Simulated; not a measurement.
## Single-point calculation, with input and output: Mg32ZnS32 (part 1 of 2)

The run: single-point calculation of Mg32ZnS32 (defect cell, 65 atoms in the cell). Method and program: DFT, HSE06, PAW, plane waves (unnamed code).

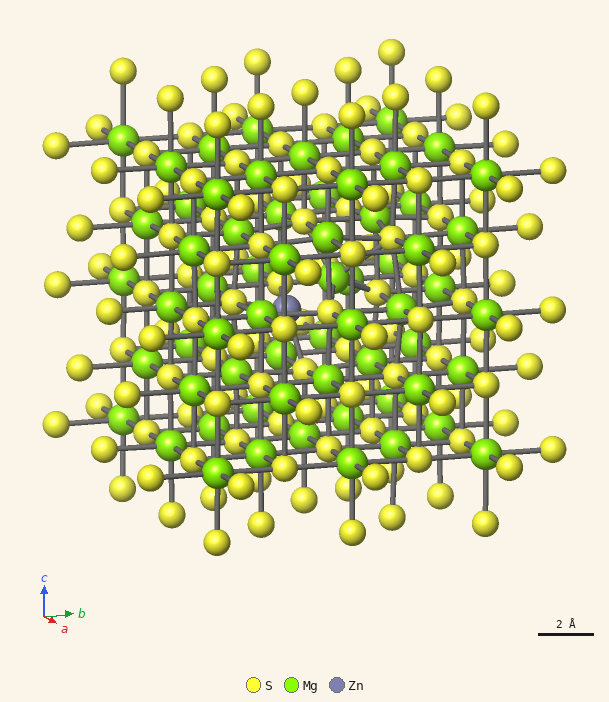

*The structure as given in the input (ball-and-stick view of the cell of the calculation, seen slightly off an axis; bonded neighbours outside the cell are drawn too).*

### The input
```yaml
crystal:
  lattice:
    - [10.363961, 0.000000, 0.000000]
    - [0.000000, 10.363961, 0.000000]
    - [0.000000, 0.000000, 10.363961]
  atoms:
    - { symbol: S, position: [0.246114, 0.996676, 0.997029] }
    - { symbol: S, position: [0.244901, 0.995867, 0.497359] }
    - { symbol: S, position: [0.244941, 0.496982, 0.996212] }
    - { symbol: S, position: [0.232269, 0.497615, 0.497969] }
    - { symbol: S, position: [0.747853, 0.994709, 0.995041] }
    - { symbol: S, position: [0.750567, 0.002088, 0.497632] }
    - { symbol: S, position: [0.750544, 0.497324, 0.002412] }
    - { symbol: S, position: [0.770034, 0.495448, 0.495820] }
    - { symbol: S, position: [0.997135, 0.245723, 0.997035] }
    - { symbol: S, position: [0.996316, 0.244525, 0.497335] }
    - { symbol: S, position: [0.995138, 0.747445, 0.995062] }
    - { symbol: S, position: [0.002479, 0.750148, 0.497651] }
    - { symbol: S, position: [0.497425, 0.244532, 0.996274] }
    - { symbol: S, position: [0.498029, 0.231840, 0.497996] }
    - { symbol: S, position: [0.497696, 0.750132, 0.002422] }
    - { symbol: S, position: [0.495870, 0.769678, 0.495778] }
    - { symbol: S, position: [0.997144, 0.996665, 0.246015] }
    - { symbol: S, position: [0.995136, 0.994735, 0.747784] }
    - { symbol: S, position: [0.996292, 0.496978, 0.244848] }
    - { symbol: S, position: [0.002482, 0.497345, 0.750473] }
    - { symbol: S, position: [0.497432, 0.995883, 0.244855] }
    - { symbol: S, position: [0.497711, 0.002095, 0.750499] }
    - { symbol: S, position: [0.498043, 0.497615, 0.232236] }
    - { symbol: S, position: [0.495872, 0.495418, 0.769973] }
    - { symbol: S, position: [0.248298, 0.247962, 0.248232] }
    - { symbol: S, position: [0.246548, 0.246157, 0.747123] }
    - { symbol: S, position: [0.246565, 0.746856, 0.246503] }
    - { symbol: S, position: [0.246956, 0.747534, 0.747913] }
    - { symbol: S, position: [0.747195, 0.246153, 0.246500] }
    - { symbol: S, position: [0.747974, 0.246542, 0.747894] }
    - { symbol: S, position: [0.747999, 0.747558, 0.246857] }
    - { symbol: S, position: [0.738342, 0.737922, 0.738258] }
    - { symbol: Mg, position: [0.997310, 0.996938, 0.997242] }
    - { symbol: Mg, position: [0.999113, 0.998725, 0.496575] }
    - { symbol: Mg, position: [0.999108, 0.496243, 0.999044] }
    - { symbol: Mg, position: [0.000650, 0.496215, 0.496558] }
    - { symbol: Mg, position: [0.496665, 0.998730, 0.999094] }
    - { symbol: Mg, position: [0.496618, 0.000251, 0.496564] }
    - { symbol: Mg, position: [0.496628, 0.496192, 0.000589] }
    - { symbol: Mg, position: [0.576702, 0.576353, 0.576667] }
    - { symbol: Mg, position: [0.247175, 0.246707, 0.997491] }
    - { symbol: Mg, position: [0.241851, 0.241389, 0.498719] }
    - { symbol: Mg, position: [0.245695, 0.746867, 0.998122] }
    - { symbol: Mg, position: [0.249666, 0.746194, 0.496560] }
    - { symbol: Mg, position: [0.747276, 0.245300, 0.998127] }
    - { symbol: Mg, position: [0.746623, 0.249211, 0.496554] }
    - { symbol: Mg, position: [0.746753, 0.746334, 0.996893] }
    - { symbol: Mg, position: [0.764303, 0.763945, 0.487928] }
    - { symbol: Mg, position: [0.247196, 0.997227, 0.247096] }
    - { symbol: Mg, position: [0.245717, 0.997766, 0.747189] }
    - { symbol: Mg, position: [0.241819, 0.498438, 0.241734] }
    - { symbol: Mg, position: [0.249653, 0.496242, 0.746545] }
    - { symbol: Mg, position: [0.747273, 0.997794, 0.245618] }
    - { symbol: Mg, position: [0.746746, 0.996582, 0.746667] }
    - { symbol: Mg, position: [0.746620, 0.496238, 0.249575] }
    - { symbol: Mg, position: [0.764296, 0.487600, 0.764208] }
    - { symbol: Mg, position: [0.997529, 0.246701, 0.247073] }
    - { symbol: Mg, position: [0.998174, 0.245315, 0.747200] }
    - { symbol: Mg, position: [0.998176, 0.746847, 0.245637] }
    - { symbol: Mg, position: [0.996975, 0.746364, 0.746656] }
    - { symbol: Mg, position: [0.498820, 0.241407, 0.241818] }
    - { symbol: Mg, position: [0.496641, 0.249205, 0.746602] }
    - { symbol: Mg, position: [0.496647, 0.746194, 0.249560] }
    - { symbol: Mg, position: [0.487995, 0.763970, 0.764305] }
    - { symbol: Zn, position: [0.447447, 0.447002, 0.447385] }
  symmetry: { detect: false }
kpoints:
  mp_grid: { grid: [1, 1, 1], shift: [0.25, 0.25, 0.25] }
hamiltonian:
  xc: hse06
scf:
  occupations: { method: fermi_dirac, width: 0.01 }
output:
  forces: true
  eigenvalues: true
  populations: true
  eigenstates: { kpoints: [[0.25, 0.25, 0.25]], e_range: [-6.0, 6.0], localisation: true }
```

Hardware: 8 threads of Intel Xeon @ 2.50GHz, 16 GiB of memory available, shared host.

Launch command:
```bash
dft run in.yaml --threads 8 --pin off --max-ram 15200MiB --runs-dir r --events-out ev --progress --plain
```

### Log
```
Pseudopotentials: kind: paw
Functional definition: HSE06
  parameter a = 0.25
  parameter omega = 0.11/bohr
  exchange = pbe_x - a*pbe_x_sr(omega) + a*exact_x_sr(omega)
  correlation = pbe_c
Crystal: 65 atoms, lattice volume = 1113.211 Å³
Basis set: ecut = 420 eV, 21823 PW (Γ), exchange–correlation on 144×144×144 points (8 copies of the dense FFT grid, shifted against one another)
Bands: 327, of which v1, the nominal top of the filled ones, is band 262 counted from 1 (261 counted from 0)
Symmetry: 1 space group operations
k-points: 1
Non-local potential: S, projectors of the file, l = 0: 2, l = 1: 2, l = 2: 2
Non-local potential: Mg, projectors of the file, l = 0: 3, l = 1: 2, l = 2: 1
Non-local potential: Zn, projectors of the file, l = 0: 2, l = 1: 2, l = 2: 3, l = 3: 1
PAW form: soft (Blöchl's): semilocal exchange-correlation on the pseudo side does not see the compensation charge
PAW frozen core: S, regenerated for the run's functional, and the local potential with it (the file was generated under x = pbe(κ = 0.804, μ = 0.2195149727645171), c = pbe(β = 0.06672455060314922))
PAW frozen core: Mg, regenerated for the run's functional, and the local potential with it (the file was generated under x = pbe(κ = 0.804, μ = 0.2195149727645171), c = pbe(β = 0.06672455060314922))
PAW frozen core: Zn, regenerated for the run's functional, and the local potential with it (the file was generated under x = pbe(κ = 0.804, μ = 0.2195149727645171), c = pbe(β = 0.06672455060314922))
PAW one-centre angular grid: S, 110 points (default); XC on 64 Gauss nodes
PAW one-centre angular grid: Mg, 110 points (default); XC on 96 Gauss nodes
PAW one-centre angular grid: Zn, 590 points (default); XC on 64 Gauss nodes
Initial density: superposition of atomic densities (neutral atoms: chi_scale 0, normalization atom), corrected by the library's trained network
Initial wavefunctions: pseudopotential atomic-orbital guess
Functional: x = pbe(κ = 0.804, μ = 0.2195149727645171), c = pbe(β = 0.06672455060314922), warm-up for x = pbe(κ = 0.804, μ = 0.2195149727645171) + 0.25 (exact − pbe) at short range (hse, ω = 0.20786987370883472 Å⁻¹), c = pbe(β = 0.06672455060314922); HSE06 as pw.x's `hse` composes it (authors' and Libxc's form: `xc: wpbeh`)
SCF iter   1: F=—  HF=-93833.629255 eV  |F-HF|=—  |Δ(HF+E_count)|=         —  Δρ=3.40e-3  dr2=4.71e-1  ethr=1.77e-3  ⟨swp⟩=18.0  Hψ=1715  notcnv=0
preconditioner: auto → none  [insulator: Δε(μ)=1.211 eV  Ē_g=10.300 eV  σ=0.010 eV  W_gap=1.00  n_scr=250 (ndim 8)  ℏωp=18.2 eV  f_vac=0.000  D(μ)=0.00/eV (n_scr^D=0)]
SCF iter   2: F=—  HF=-93833.518872 eV  |F-HF|=—  |Δ(HF+E_count)|=   1.10e-1  Δρ=1.94e-3  dr2=1.19e-1  ethr=8.99e-5  ⟨swp⟩=12.0  Hψ=976  notcnv=0  defer=4
SCF iter   3: F=—  HF=-93833.496934 eV  |F-HF|=—  |Δ(HF+E_count)|=   2.19e-2  Δρ=7.42e-4  dr2=1.36e-2  ethr=2.27e-5  ⟨swp⟩=7.0  Hψ=904  notcnv=0  defer=4
iter 4 solved again at ethr=1.91e-7 eV; its pass at ethr=2.60e-6 eV (dr2=9.99e-4 eV) is discarded
SCF iter   4: F=—  HF=-93833.495018 eV  |F-HF|=—  |Δ(HF+E_count)|=   1.92e-3  Δρ=2.99e-4  dr2=9.66e-4  ethr=1.91e-7  ⟨swp⟩=4.0  Hψ=1491  notcnv=0  defer=10
SCF iter   5: F=—  HF=-93833.495178 eV  |F-HF|=—  |Δ(HF+E_count)|=   1.60e-4  Δρ=1.01e-4  dr2=1.42e-4  ethr=1.84e-7  ⟨swp⟩=7.0  Hψ=749  notcnv=0  defer=4
SCF iter   6: F=-93833.495185 eV  HF=-93833.495184 eV  |F-HF|=1.58e-6  |Δ(HF+E_count)|=   5.80e-6  Δρ=2.15e-5  dr2=3.89e-6  ethr=2.70e-8  ⟨swp⟩=5.0  Hψ=714  notcnv=0  defer=4
SCF 1 stopped early in 6 iterations: F = -93833.495185 eV  dr2 = 3.89e-6
  greatest PAW one-centre occupation: 1.000 electrons in one spin orbital (limit 2), on the Mg atom at site 39 (counted from 0), in its partial waves of l = 0
Initial density: handed on by an earlier stage of this run
Initial wavefunctions: those handed on with the density
Functional: x = pbe(κ = 0.804, μ = 0.2195149727645171) + 0.25 (exact − pbe) at short range (hse, ω = 0.20786987370883472 Å⁻¹), c = pbe(β = 0.06672455060314922); HSE06 as pw.x's `hse` composes it (authors' and Libxc's form: `xc: wpbeh`)
Exchange kernel: α = 0.2500, screened, ω = 0.2079 Å⁻¹, Wigner–Seitz truncation, v(0) = 922.6517 eV·Å³, q-mesh 1×1×1, nearest image of the exchange supercell L = 10.36 Å, pair-density grid 48×48×48, without the augmentation charges, whose exchange is taken in its separable form (sized by the pseudopotential files, 72×72×72 at the most), smooth part of the exchange summed in real space on grids 48×5
Frozen-core exchange: fock
SCF iter   1: F=—  HF=-93866.237513 eV  |F-HF|=—  |Δ(HF+E_count)|=         —  Δρ=5.97e-3  dr2=2.56e-1  ethr=7.42e-9  ⟨swp⟩=16.0  Hψ=2270  notcnv=0
preconditioner: auto → none  [insulator: Δε(μ)=1.420 eV  Ē_g=11.890 eV  σ=0.010 eV  W_gap=1.00  n_scr=250 (ndim 8)  ℏωp=18.2 eV  f_vac=0.000  D(μ)=0.00/eV (n_scr^D=0)]
SCF iter   2: F=—  HF=-93866.141837 eV  |F-HF|=—  |Δ(HF+E_count)|=   9.57e-2  Δρ=1.74e-3  dr2=3.64e-2  ethr=7.42e-9  ⟨swp⟩=7.0  Hψ=1426  notcnv=0
SCF iter   3: F=—  HF=-93866.221683 eV  |F-HF|=—  |Δ(HF+E_count)|=   7.98e-2  Δρ=1.49e-3  dr2=1.67e-2  ethr=7.42e-9  ⟨swp⟩=6.0  Hψ=1412  notcnv=0
SCF iter   4: F=—  HF=-93866.217279 eV  |F-HF|=—  |Δ(HF+E_count)|=   4.40e-3  Δρ=6.25e-4  dr2=3.23e-3  ethr=7.42e-9  ⟨swp⟩=5.0  Hψ=1169  notcnv=0
SCF iter   5: F=—  HF=-93866.216641 eV  |F-HF|=—  |Δ(HF+E_count)|=   6.38e-4  Δρ=1.46e-4  dr2=9.08e-4  ethr=7.42e-9  ⟨swp⟩=5.0  Hψ=1023  notcnv=0
SCF iter   6: F=—  HF=-93866.219139 eV  |F-HF|=—  |Δ(HF+E_count)|=   2.50e-3  Δρ=2.24e-4  dr2=5.36e-4  ethr=7.42e-9  ⟨swp⟩=5.0  Hψ=1005  notcnv=0
SCF iter   7: F=-93866.218945 eV  HF=-93866.218953 eV  |F-HF|=7.46e-6  |Δ(HF+E_count)|=   1.87e-4  Δρ=3.67e-5  dr2=2.66e-5  ethr=7.42e-9  ⟨swp⟩=5.0  Hψ=825  notcnv=0
SCF 2 stopped early in 7 iterations: F = -93866.218945 eV  dr2 = 2.66e-5
  Residual-converged pass: ⟨swp⟩=4.0  Hψ=855  notcnv=0  max |occ|·‖R‖ = 5.8e-6 eV (tolerance 6.7e-6 eV)  dr2=2.66e-5  dr2_onsite=5.24e-6  max |Δocc| = 0.0e0
hybrid outer 1: dexx = +9.667e-2 eV, tail = 6.43e-4 eV
SCF iter   1: F=—  HF=-93866.216976 eV  |F-HF|=—  |Δ(HF+E_count)|=         —  Δρ=4.26e-5  dr2=4.18e-5  ethr=6.13e-7  ⟨swp⟩=8.0  Hψ=737  notcnv=0
preconditioner: auto → none  [insulator: Δε(μ)=1.296 eV  Ē_g=11.873 eV  σ=0.010 eV  W_gap=1.00  n_scr=250 (ndim 8)  ℏωp=18.2 eV  f_vac=0.000  D(μ)=0.00/eV (n_scr^D=0)]
SCF iter   2: F=—  HF=-93866.216967 eV  |F-HF|=—  |Δ(HF+E_count)|=   8.96e-6  Δρ=1.02e-5  dr2=2.21e-6  ethr=5.92e-9  ⟨swp⟩=4.0  Hψ=824  notcnv=0
SCF iter   3: F=—  HF=-93866.216971 eV  |F-HF|=—  |Δ(HF+E_count)|=   3.71e-6  Δρ=6.00e-6  dr2=6.61e-7  ethr=2.72e-10  ⟨swp⟩=5.0  Hψ=905  notcnv=0
SCF iter   4: F=—  HF=-93866.216971 eV  |F-HF|=—  |Δ(HF+E_count)|=   1.28e-7  Δρ=1.91e-6  dr2=9.92e-8  ethr=1.05e-10  ⟨swp⟩=5.0  Hψ=703  notcnv=0
SCF iter   5: F=—  HF=-93866.216971 eV  |F-HF|=—  |Δ(HF+E_count)|=   1.04e-7  Δρ=1.46e-6  dr2=4.27e-8  ethr=1.49e-11  ⟨swp⟩=8.0  Hψ=836  notcnv=0  defer=5
SCF iter   6: F=-93866.216971 eV  HF=-93866.216971 eV  |F-HF|=2.39e-9  |Δ(HF+E_count)|=   1.08e-8  Δρ=3.23e-7  dr2=4.28e-9  ethr=1.09e-11 (applied; sched 7.34e-12)  ⟨swp⟩=4.0  Hψ=666  notcnv=0
SCF 3 converged in 6 iterations: F = -93866.216971 eV  dr2 = 4.28e-9
  Residual-converged pass: ⟨swp⟩=3.0  Hψ=607  notcnv=0  max |occ|·‖R‖ = 2.3e-6 eV (tolerance 2.5e-6 eV)  dr2=4.34e-9  dr2_onsite=2.23e-10  max |Δocc| = 0.0e0
hybrid outer 2: dexx = +4.704e-6 eV, tail = 1.45e-7 eV, Δε = 5.32e-3 eV (about 1.83e-4 eV left of the loop's levels), ΔF = 9.40e-3 eV/Å (tail 1.49e-3)
SCF iter   1: F=—  HF=-93866.216971 eV  |F-HF|=—  |Δ(HF+E_count)|=         —  Δρ=9.28e-7  dr2=1.39e-8  ethr=1.38e-10  ⟨swp⟩=17.0  Hψ=937  notcnv=0
preconditioner: auto → none  [insulator: Δε(μ)=1.294 eV  Ē_g=11.873 eV  σ=0.010 eV  W_gap=1.00  n_scr=250 (ndim 8)  ℏωp=18.2 eV  f_vac=0.000  D(μ)=0.00/eV (n_scr^D=0)]
SCF iter   2: F=-93866.216971 eV  HF=-93866.216971 eV  |F-HF|=1.72e-9  |Δ(HF+E_count)|=   3.71e-9  Δρ=2.52e-7  dr2=2.43e-9  ethr=5.37e-12 (applied; sched 1.68e-12)  ⟨swp⟩=3.0  Hψ=590  notcnv=0
SCF 4 converged in 2 iterations: F = -93866.216971 eV  dr2 = 2.43e-9
  Residual-converged pass: ⟨swp⟩=3.0  Hψ=614  notcnv=0  max |occ|·‖R‖ = 2.1e-6 eV (tolerance 2.2e-6 eV)  dr2=2.71e-9  dr2_onsite=1.33e-10  max |Δocc| = 0.0e0
```

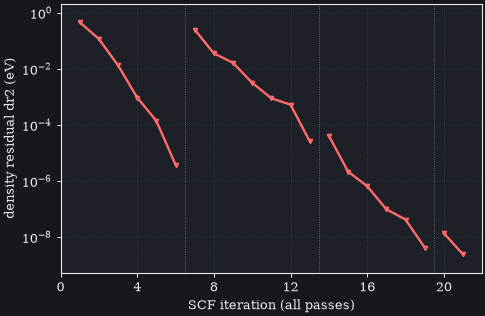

*Convergence of the self-consistent field: density residual dr2 against the SCF iteration. The run starts with a semilocal functional; after that each stretch between dotted lines is one SCF of the hybrid functional between two exact rebuilds of the exchange operator by the outer loop. Early passes are stopped at a loose threshold.*

The passes take 6, 7, 6 and 2 iterations.
